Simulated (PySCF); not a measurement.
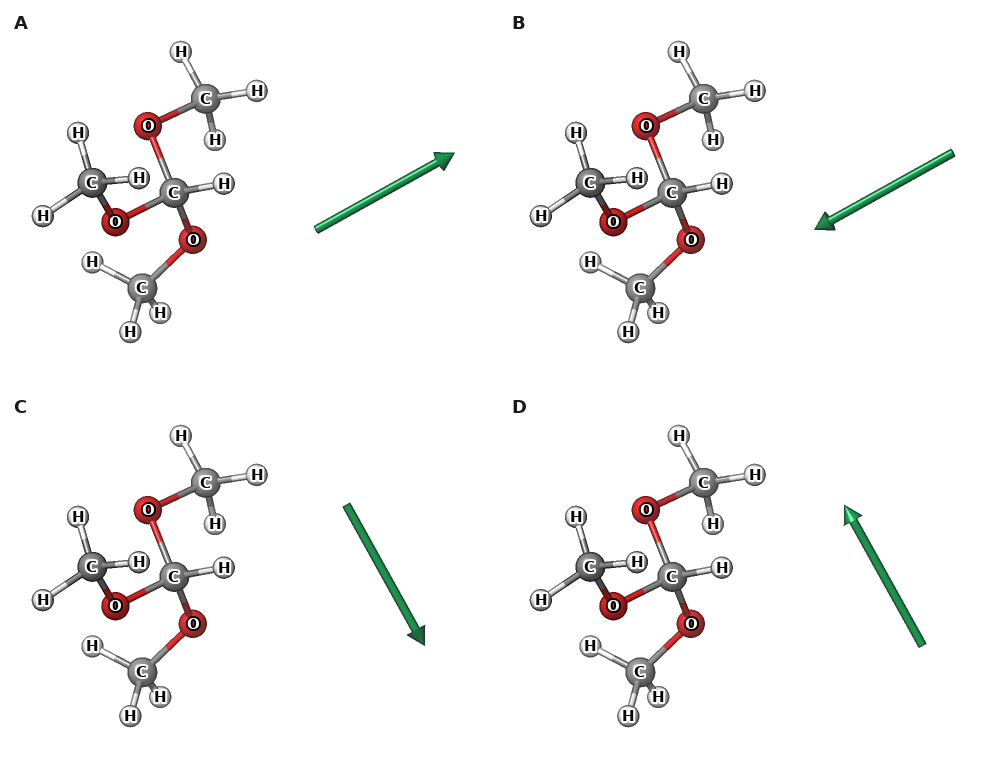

The same molecule four times, each with an arrow. Geometry: a frame of a GFN2-xTB molecular-dynamics simulation, not a minimum. Properties computed with PBE0/pcSseg-1, gas phase (PySCF 2.14.0).

**Which arrow points along the dipole moment, from the negative to the positive end?**

A. The dipole moment is 0.63 D.

The PBE0/pcSseg-1 NMR shielding run behind this (17 atoms in its input) took 50 s on one thread (processor not recorded).
